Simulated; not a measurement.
Single-point calculation, with input and output: ZrSeS

The run: single-point calculation of ZrSeS (slab, 6 atoms in the cell). Method and program: DFT PBE+D3(BJ), scalar-relativistic, plane waves, PAW, no spin polarisation.

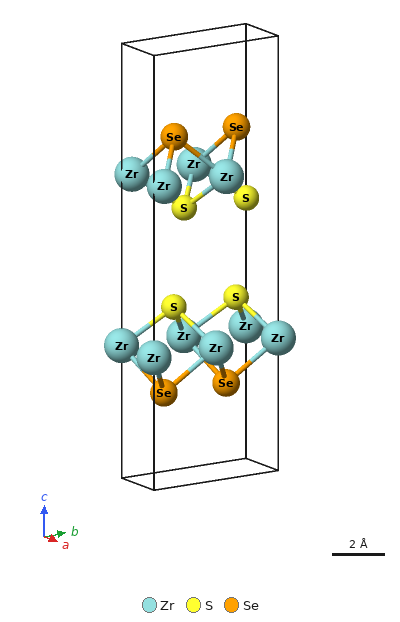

**Figure 1.** The structure as given in the input (ball-and-stick view of the 1 × 2 repeat of the cell, with the vacuum cut short, seen slightly off an axis). Near neighbours in the crystal (not all of them lie inside the picture): Zr has 3 S at 2.56 Å and 3 Se at 2.70 Å; S has 3 Zr at 2.56 Å; Se has 3 Zr at 2.70 Å.

## Input file
```yaml
crystal:
  lattice:
    - [3.7015346297, 0.0, 0.0]
    - [-1.8507673148, 3.2056230224, 0.0]
    - [0.0, 0.0, 23.5961113488]
  atoms:
    - { symbol: Zr, position: [0.0, 0.0, 0.2605226801] }
    - { symbol: S, position: [0.3333333333, 0.6666666667, 0.3198855762] }
    - { symbol: Se, position: [0.6666666667, 0.3333333333, 0.1907093899] }
    - { symbol: Zr, position: [0.0, 0.1666666667, 0.5398681584] }
    - { symbol: S, position: [0.3333333333, 0.8333333333, 0.4805052624] }
    - { symbol: Se, position: [0.6666666667, 0.5, 0.6096814486] }
basis:
  ecutwfc: 420
kpoints:
  mp_grid: { grid: [9, 9, 1] }
hamiltonian:
  xc: pbe
  dispersion: d3bj
scf:
  occupations: { method: gaussian, width: 0.05 }
output:
  forces: true
  eigenvalues: true
efield:
  axis: 3
  dipole_correction: true
  ramp_width: 0.04
```

Run as:
```bash
dft run input.yaml --threads 1 --pin off --max-ram 3072MiB --backend cpu --events-out ev --progress --plain --runs-dir out
```

## What the program printed
```
Engine: dft, x86_64-unknown-linux-gnu
Pseudopotentials: kind: paw
Pseudopotential: Zr, paw, valence charge 12, recommended cutoff 420 eV (normal), Zr.paw
Pseudopotential: S, paw, valence charge 6, recommended cutoff 420 eV (normal), S.paw
Pseudopotential: Se, paw, valence charge 16, recommended cutoff 420 eV (normal), Se.paw
Functional definition: PBE
  parameter kappa = 0.804
  parameter beta = 0.06672455060314922
  exchange = pbe_x(kappa = kappa, mu = beta*pi^2/3)
  correlation = pbe_c(beta = beta)
Crystal: 6 atoms, lattice volume = 279.985 Å³
Basis set: ecut = 420 eV, 5515 PW (Γ), exchange–correlation on 50×50×320 points (8 copies of the dense FFT grid, shifted against one another)
Bands: 41, of which v1, the nominal top of the filled ones, is band 34 counted from 1 (33 counted from 0)
Symmetry: 1 space group operations
k-points: 41 of 81 (time reversal used)
Non-local potential: Zr, projectors of the file, l = 0: 3, l = 1: 2, l = 2: 2, l = 3: 2
Non-local potential: S, projectors of the file, l = 0: 2, l = 1: 2, l = 2: 2
Non-local potential: Se, projectors of the file, l = 0: 2, l = 1: 2, l = 2: 3, l = 3: 1
PAW form: soft (Blöchl's): semilocal exchange-correlation on the pseudo side does not see the compensation charge
PAW one-centre angular grid: Zr, 590 points (default); XC on 64 Gauss nodes
PAW one-centre angular grid: S, 110 points (default); XC on 64 Gauss nodes
PAW one-centre angular grid: Se, 590 points (default); XC on 64 Gauss nodes
Initial density: superposition of atomic densities (neutral atoms: chi_scale 0, normalization atom), corrected by the library's trained network
Initial wavefunctions: pseudopotential atomic-orbital guess
Functional: x = pbe(κ = 0.804, μ = 0.2195149727645171), c = pbe(β = 0.06672455060314922)
SCF iter   1: F=—  HF=-21120.438415 eV  |F-HF|=—  |Δ(HF+E_count)|=         —  Δρ=1.22e-3  dr2=2.59e-2  ethr=1.77e-3  p=-0.000 e·Å  D=-3.68e-6 V/Å  ΔV_dip=0.00 eV  dr2_dipole=3.57e-9  V_vac-E_F(+/−)=5.42/5.42 eV  ⟨swp⟩=6.6  Hψ=6901  notcnv=0  defer=2
efield: sawtooth ramp at fractional position 0.8802 (placed from the atoms, in the widest stretch of the axis that holds none; the zero of the levels goes with the place), width 0.0400; the density the first Hamiltonian is built on has a dipole p = -0.000 e·Å; the dipole correction subtracts the counter field D = -3.68e-6 V/Å, which shifts the + side's vacuum level by +0.00 eV against the − side's; the planar-averaged density in the ramp window peaks in size at 6.1e-5 e/Å³
preconditioner: auto → Resta (q_TF=auto, 2.155 Å⁻¹)  ε∞=3.9  [insulator: Δε(μ)=0.583 eV  Ē_g=7.356 eV  σ=0.050 eV  W_gap=1.00  n_scr=58 (ndim 8)  ℏωp=12.6 eV  f_vac=0.478  D(μ)=0.00/eV (n_scr^D=0)  ε∞_Penn≈3.9  vacuum switching on, ρ_ref=3.9e-3 e/Å³]
SCF iter   2: F=—  HF=-21120.437253 eV  |F-HF|=—  |Δ(HF+E_count)|=   1.16e-3  Δρ=8.57e-4  dr2=6.71e-3  ethr=3.80e-5  p=-0.000 e·Å  D=-1.03e-5 V/Å  ΔV_dip=0.00 eV  dr2_dipole=9.54e-9  V_vac-E_F(+/−)=5.51/5.51 eV  ⟨swp⟩=2.0  Hψ=2875  notcnv=0  defer=41
SCF iter   3: F=—  HF=-21120.436892 eV  |F-HF|=—  |Δ(HF+E_count)|=   3.61e-4  Δρ=4.31e-4  dr2=4.07e-4  ethr=9.87e-6  p=-0.000 e·Å  D=-1.04e-6 V/Å  ΔV_dip=0.00 eV  dr2_dipole=2.32e-11  V_vac-E_F(+/−)=5.49/5.49 eV  ⟨swp⟩=2.0  Hψ=1907  notcnv=0  defer=41
SCF iter   4: F=—  HF=-21120.437526 eV  |F-HF|=—  |Δ(HF+E_count)|=   6.34e-4  Δρ=9.32e-5  dr2=3.75e-5  ethr=5.99e-7  p=-0.000 e·Å  D=-1.11e-6 V/Å  ΔV_dip=0.00 eV  dr2_dipole=1.42e-11  V_vac-E_F(+/−)=5.50/5.50 eV  ⟨swp⟩=2.2  Hψ=2271  notcnv=0  defer=41
SCF iter   5: F=—  HF=-21120.437632 eV  |F-HF|=—  |Δ(HF+E_count)|=   1.06e-4  Δρ=3.45e-5  dr2=6.26e-6  ethr=5.52e-8  p=-0.000 e·Å  D=-1.50e-6 V/Å  ΔV_dip=0.00 eV  dr2_dipole=1.05e-11  V_vac-E_F(+/−)=5.51/5.51 eV  ⟨swp⟩=2.0  Hψ=2430  notcnv=0  defer=41
SCF iter   6: F=—  HF=-21120.437630 eV  |F-HF|=—  |Δ(HF+E_count)|=   2.78e-6  Δρ=1.36e-5  dr2=1.04e-6  ethr=9.21e-9  p=-0.000 e·Å  D=-4.79e-7 V/Å  ΔV_dip=0.00 eV  dr2_dipole=3.83e-11  V_vac-E_F(+/−)=5.51/5.51 eV  ⟨swp⟩=2.0  Hψ=2132  notcnv=0  defer=41
SCF iter   7: F=-21120.437629 eV  HF=-21120.437629 eV  |F-HF|=8.93e-8  |Δ(HF+E_count)|=   3.57e-7  Δρ=3.69e-6  dr2=8.06e-8  ethr=1.47e-10  p=-0.000 e·Å  D=-1.94e-6 V/Å  ΔV_dip=0.00 eV  dr2_dipole=8.34e-11  V_vac-E_F(+/−)=5.51/5.51 eV  ⟨swp⟩=10.6  Hψ=7971  notcnv=0
SCF 1 converged in 7 iterations: F = -21120.437629 eV  dr2 = 8.06e-8
  greatest PAW one-centre occupation: 1.000 electrons in one spin orbital (limit 2), on the Se atom at site 2 (counted from 0), in its partial waves of l = 2
```

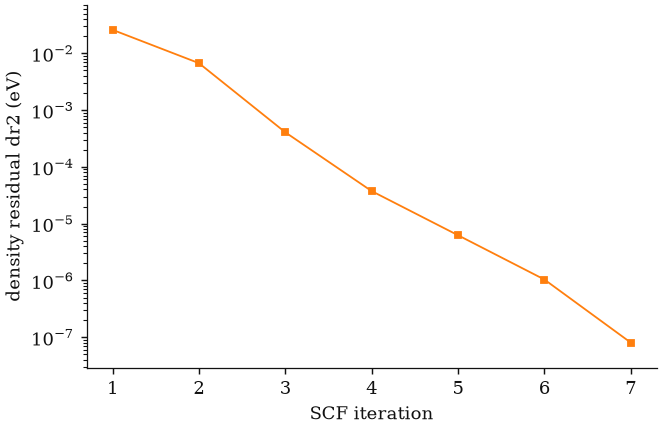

**Figure 2.** Convergence of the self-consistent field: density residual dr2 against the SCF iteration. The residual falls at every step.

```
SCF converged after 7 iterations
Free energy (F): -21120.437629 eV
Harris-Foulkes:  -21120.437629 eV  (|F-HF|=8.93e-8)
Internal energy: -21120.437629 eV  (E = F + TS)
E sigma→0 (E₀):  -21120.437629 eV
Fermi energy:    1.664482 eV
Dipole field:    D = 0.000008 V/Å  (p = 0.000013 e·Å, saw-weighted, corrected)
Work function:   Φ+ = 5.5127 eV   Φ− = 5.5129 eV
Levels:          The Fermi level and band energies are counted from a zero that moves with the ramp; work functions are not
--- Per-component energies (eV) ---
  E_band       = -1519.515085
  E_kinetic    = 1117.024360
  E_local      = -33113.230299  (includes V_loc(G=0)·N_el)
  E_nonlocal   = -979.426423
  E_hartree    = 15970.563274
  E_xc         = -727.973072
  E_vxc        = -755.428724  (∫ρ·V_xc dr)
  E_paw        = -10929.154044  (= ΣΔE_a)
  E_vpaw       = 270.396436  (= ΣTr[D̂ρ^β])
  E_aug_tail   = -0.001135  (compensation charges beyond the density's cutoff)
  E_efield     = 0.000000  (sawtooth field / dipole correction)
  E_vefield    = 0.000000  (∫n·V_field dr)
  E_ewald      = 7543.493313
  E_disp       = -1.733603  (pairwise vdW)
  E_smearing   = -0.000000  (= −TS)
  E_closure    = -0.000000  (closes the sum)
  Σ components = -21120.437629   (vs F -21120.437629, Δ=0.00e0)
--- Forces (eV/Å), atoms counted from 1 ---
  atom   1  Zr    -0.00049100     0.00054805     0.03869688
  atom   2  S      0.00180403    -0.00298285     0.04874978
  atom   3  Se     0.00071195    -0.00107296     0.00757179
  atom   4  Zr     0.00022955    -0.00069946    -0.03868567
  atom   5  S     -0.00168176     0.00305435    -0.04875892
  atom   6  Se    -0.00057334     0.00115277    -0.00758125
  max |Σ_I F_I| component: 7.40e-6 eV/Å
--- Band table (eV; the first three rows and the last of 41) ---
  k-point 0: bands = ["-47.9083", "-47.9082", "-45.2251", "-45.2251", "-45.2251", "-45.2251", "-45.2173", "-45.2173", "-45.2173", "-45.2172", "-45.2124", "-45.2123", "-25.9653", "-25.9653", "-25.8339", "-25.8339", "-25.8336", "-25.8336", "-11.5536", "-11.5168", "-10.5500", "-10.5009", "-2.9219", "-2.6294", "-1.4964", "-1.4939", "-1.4866", "-1.4842", "-0.0369", "0.3417", "1.3650", "1.3689", "1.3802", "1.3841", "2.6154", "2.6162", "2.6186", "2.6195", "3.2539", "3.5125", "6.0606"]
  k-point 1: bands = ["-47.9064", "-47.9064", "-45.2250", "-45.2250", "-45.2250", "-45.2250", "-45.2173", "-45.2173", "-45.2173", "-45.2172", "-45.2123", "-45.2123", "-25.9590", "-25.9590", "-25.8621", "-25.8618", "-25.8400", "-25.8396", "-11.4361", "-11.3985", "-10.5511", "-10.5052", "-2.7675", "-2.4814", "-1.7977", "-1.7295", "-1.4374", "-1.4245", "0.2088", "0.3999", "0.5500", "0.6813", "0.9955", "1.0099", "2.6706", "2.6963", "3.0490", "3.0563", "3.4807", "3.7521", "5.4579"]
  k-point 2: bands = ["-47.9017", "-47.9017", "-45.2248", "-45.2248", "-45.2247", "-45.2247", "-45.2173", "-45.2173", "-45.2172", "-45.2172", "-45.2122", "-45.2122", "-25.9450", "-25.9449", "-25.9308", "-25.9304", "-25.8553", "-25.8549", "-11.1326", "-11.0919", "-10.5453", "-10.5090", "-2.4325", "-2.2585", "-2.1379", "-1.9267", "-1.3311", "-1.3130", "-0.8618", "-0.8353", "0.4865", "0.5353", "0.5476", "0.6975", "2.4131", "2.4915", "3.6520", "3.6628", "3.8769", "4.0501", "5.1843"]
  k-point 40: bands = ["-47.8937", "-47.8937", "-45.2246", "-45.2245", "-45.2242", "-45.2241", "-45.2173", "-45.2173", "-45.2171", "-45.2171", "-45.2120", "-45.2119", "-26.0376", "-26.0375", "-25.9151", "-25.9150", "-25.8948", "-25.8947", "-10.7119", "-10.6607", "-10.3733", "-10.3564", "-2.8506", "-2.7847", "-2.0664", "-1.9585", "-1.4175", "-1.3373", "-1.2718", "-1.0537", "-0.2173", "-0.1604", "-0.0324", "0.0738", "2.4428", "2.5628", "3.9250", "3.9984", "4.4718", "4.4876", "5.7498"]
```

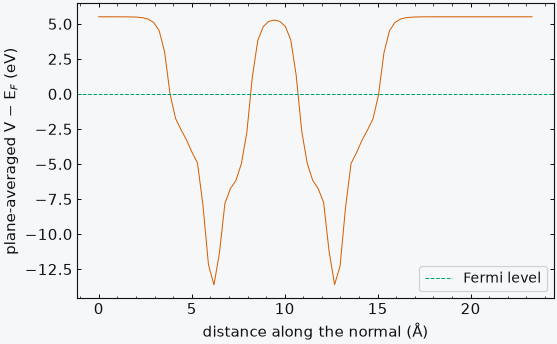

**Figure 3.** Plane average of the electrostatic potential energy of an electron across the cell, from the Fermi level. The vacuum level lies 5.51 eV above the Fermi level.

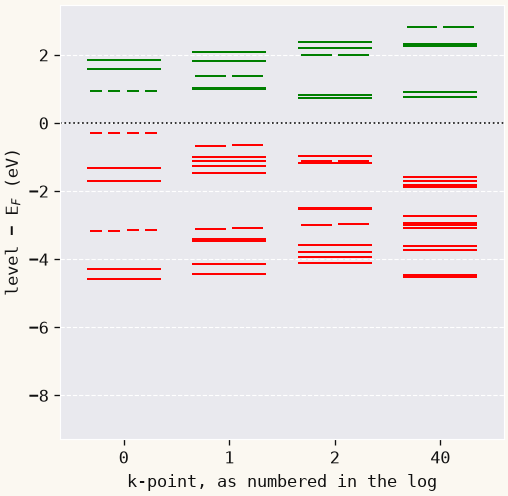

**Figure 4.** Kohn–Sham levels near the Fermi level (dotted) at the few k-points that the log prints; levels within 0.02 eV of each other stand side by side. Among these points the highest filled and lowest empty levels are 1.03 eV apart; the gap on the full mesh, 0.57 eV, has an edge at a point that isn't printed.

## Key numbers

```tsv
quantity	value
outcome	converged
electrons treated	68
free energy	−21120.4376 eV
work function, top face	5.51 eV
work function, bottom face	5.51 eV
Fermi energy	1.664 eV
gap on the k-point mesh	0.57 eV
work function (upper face)	5.51 eV
largest force (length of the vector)	0.049 eV/Å
hardware	1 thread of AMD EPYC (Zen 5), 32 GiB of memory available, shared host
wall time	15 s
peak memory	0.69 GiB
```
